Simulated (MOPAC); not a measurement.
# C5H5N (pyridine) at MNDOD

What is the vertical ionisation energy of C5H5N (pyridine) at MNDOD? 

The results are computed with MOPAC 23.2.5.

7 further runs of the same task are left out: 7 set aside as unsound or not needed.

### 1 The structure to begin with

C5H5N: 11 atoms, total charge 0, spin state singlet. SMILES: `c1ccncc1`. The shape was relaxed beforehand at MNDOD.

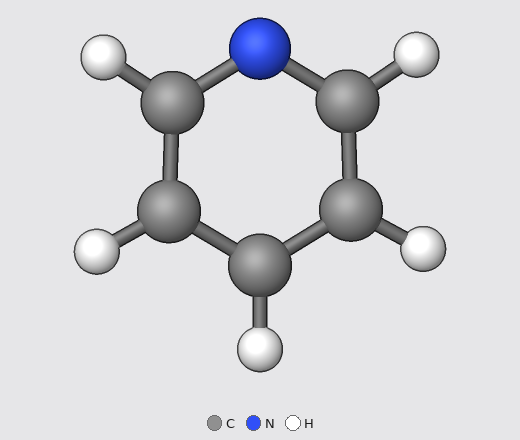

Viewed from a chosen angle; carbon grey, nitrogen blue, hydrogen white.

### 2 The harmonic vibrations at MNDOD

File mol.mop:

```
FORCE THERMO MNDOD AUX(PRECISION=6) THREADS=1
C5H5N frequencies

C -0.670015 1 -0.781583 1 -0.625976 1
C -0.429774 1 -0.984697 1 0.743117 1
C 0.361867 1 -0.047315 1 1.440820 1
N 0.901776 1 1.042614 1 0.847156 1
C 0.667520 1 1.234082 1 -0.472067 1
C -0.111803 1 0.348230 1 -1.246713 1
H -1.276867 1 -1.485929 1 -1.194779 1
H -0.844401 1 -1.847962 1 1.261388 1
H 0.575115 1 -0.165406 1 2.508330 1
H 1.121920 1 2.127026 1 -0.913845 1
H -0.274323 1 0.541653 1 -2.305920 1
```

Started as:

```
mopac mol.mop
```

mol.out:

```text
MOPAC v23.2.5
MNDOD CALCULATION RESULTS
[...]
           Empirical Formula: C5 H5 N  =    11 atoms
      MOLECULAR POINT GROUP   :   C2v
[...]
 DIPOLE           X         Y         Z       TOTAL
 POINT-CHG.    -0.458    -0.772    -0.000     0.898
 HYBRID        -0.544    -0.917    -0.000     1.066
 SUM           -1.003    -1.689    -0.000     1.965
          GRADIENT NORM =   0.00823
[...]
          ZERO POINT ENERGY      58.205 KCAL/MOL
[...]
 FREQUENCY           352.78         C  5 -- C  6         +23.7% (113.5%)      0.0%
[...]
 FREQUENCY           390.86         C  1 -- C  6         +24.9% ( 99.7%)      0.0%
[...]
 FREQUENCY          3390.17         C  3 -- H  9         +47.7% ( 69.8%)    100.0%
[...]
 FREQUENCY          3411.47         C  1 -- H  7         +76.8% ( 88.7%)    100.0%
[...]
 FREQUENCY          3422.38         C  6 -- H 11         +48.3% ( 70.2%)    100.0%
[...]
 FREQUENCY          3427.45         C  2 -- H  8         +37.4% ( 61.8%)    100.0%
[...]
   TEMP. (K)   PARTITION FUNCTION   H.O.F.    ENTHALPY  HEAT CAPACITY ENTROPY
                                   KCAL/MOL   CAL/MOLE    CAL/K/MOL  CAL/K/MOL
 298.00  VIB.     0.1809D+01                   930.1764     9.9677     4.2989
         ROT.     0.4383D+05                   888.3052     2.9809    24.2210
         INT.     0.7928D+05                  1818.4816    12.9486    28.5199
         TRA.     0.6802D+27                  1480.5087     4.9681    39.0169
         TOT.                       28.817    3298.9903    17.9167    67.5369
 200.00  VIB.     0.1203D+01                   238.0398     4.3620     1.5567
         ROT.     0.2410D+05                   596.1780     2.9809    23.0323
[...]
           FORCE CONSTANT IN CARTESIAN COORDINATES (Millidynes/A)
    ATOM   CHEMICAL       X               Y               Z
   NUMBER   SYMBOL  FORCE CONSTANT  FORCE CONSTANT  FORCE CONSTANT
      1       C       11.577674       12.181008        2.548320
      2       C       11.560328       12.005526        2.466397
      3       C       12.566415       11.566214        2.681066
      4       N       11.154765        9.217227        1.313600
      5       C       12.069017       12.063612        2.681066
      6       C       12.479094       11.086760        2.466397
      7       H        2.351681        5.013314        0.417269
      8       H        2.375642        5.017888        0.401150
      9       H        6.374847        0.972581        0.415447
     10       H        2.073807        5.273621        0.415447
[...]
 * JOB ENDED NORMALLY *
[...]
```

Wall time 0.16 s (1 thread of Arm Neoverse N1, shared host).

### 3 The doublet cation: a single-point energy at MNDOD

File c5h5n.mop:

```
MNDOD DISP CHARGE=1 1SCF UHF AUX(PRECISION=9) THREADS=1
C5H5N energy

C     -0.670015 +1    -0.781583 +1    -0.625976 +1
C     -0.429774 +1    -0.984697 +1     0.743117 +1
C      0.361867 +1    -0.047315 +1     1.440820 +1
N      0.901776 +1     1.042614 +1     0.847156 +1
C      0.667520 +1     1.234082 +1    -0.472067 +1
C     -0.111803 +1     0.348230 +1    -1.246713 +1
H     -1.276867 +1    -1.485929 +1    -1.194779 +1
H     -0.844401 +1    -1.847962 +1     1.261388 +1
H      0.575115 +1    -0.165406 +1     2.508330 +1
H      1.121920 +1     2.127026 +1    -0.913845 +1
H     -0.274323 +1     0.541653 +1    -2.305920 +1
```

Started as:

```
mopac c5h5n.mop
```

c5h5n.out (excerpt; [...] marks lines left out):

```text
MOPAC v23.2.5
MNDOD CALCULATION RESULTS
[...]
           Empirical Formula: C5 H5 N  =    11 atoms
      MOLECULAR POINT GROUP   :   C2v
[...]
     SCF FIELD WAS ACHIEVED
[...]
                              SUM =        242.86172 KCAL/MOL = FINAL HEAT OF FORMATION
          TOTAL ENERGY            =       -907.31768 EV
          ELECTRONIC ENERGY       =      -3332.88849 EV
          CORE-CORE REPULSION     =       2425.57081 EV
          COSMO AREA              =        115.86 SQUARE ANGSTROMS
          COSMO VOLUME            =        103.81 CUBIC ANGSTROMS
          IONIZATION POTENTIAL    =         16.549511 EV
          ALPHA SOMO LUMO (EV)    =        -16.550 -6.958
          BETA  SOMO LUMO (EV)    =        -16.694 -8.902
          NO. OF ALPHA ELECTRONS  =         15
          NO. OF BETA  ELECTRONS  =         14
          MOLECULAR WEIGHT        =         79.1012         POINT GROUP:  C2v
[...]
                             CARTESIAN COORDINATES
   1    C       -0.670015000    -0.781583000    -0.625976000
[...]
              NET ATOMIC CHARGES AND DIPOLE CONTRIBUTIONS
  ATOM NO.   TYPE          CHARGE      No. of ELECS.   s-Pop       p-Pop
    1          C          -0.051610        4.0516     1.22116     2.83045
    2          C           0.034526        3.9655     1.23650     2.72898
    3          C           0.246954        3.7530     1.25511     2.49794
    4          N          -0.230085        5.2301     1.72957     3.50052
    5          C           0.246954        3.7530     1.25511     2.49794
    6          C           0.034524        3.9655     1.23649     2.72898
    7          H           0.136873        0.8631     0.86313
    8          H           0.139056        0.8609     0.86094
    9          H           0.151876        0.8481     0.84812
   10          H           0.151876        0.8481     0.84812
   11          H           0.139055        0.8609     0.86095
 DIPOLE           X         Y         Z       TOTAL
 POINT-CHG.    -0.639    -0.742    -0.599     1.148
 HYBRID        -0.541    -0.628    -0.507     0.971
 SUM           -1.180    -1.370    -1.106     2.120
[...]
                    (S**2)  =    0.867724
[...]
 * JOB ENDED NORMALLY *
[...]
```

Run time: 0.04 s. Hardware: 1 thread of Arm Neoverse N1, shared host.

### 4 What came out

At MNDOD:

| quantity | value |
| --- | --- |
| run 2, MNDOD: heat of formation | 28.8 kcal/mol |
| run 2, MNDOD: lowest harmonic wavenumber | 353 cm⁻¹ |
| run 2, MNDOD: highest harmonic wavenumber | 3427 cm⁻¹ |
| run 2, MNDOD: zero-point energy | 243.5 kJ/mol |
| doublet cation: total energy | -33.34331 Eh |
| doublet cation: HOMO energy (over α and β) | -16.55 eV |
| doublet cation: LUMO energy (over α and β) | -8.90 eV |
| doublet cation: heat of formation | 242.9 kcal/mol |
| doublet cation: ⟨S²⟩ | 0.868 |
| vertical ionisation energy (to the doublet cation) | 9.282 eV |

What this shows: The vertical ionisation energy comes to 9.28 eV (896 kJ/mol). All 27 modes (run 2, MNDOD) are real, so the shape is a minimum at this level. ⟨S²⟩ (doublet cation) is 0.87 where a pure doublet has 0.75: the reference is spin-contaminated.
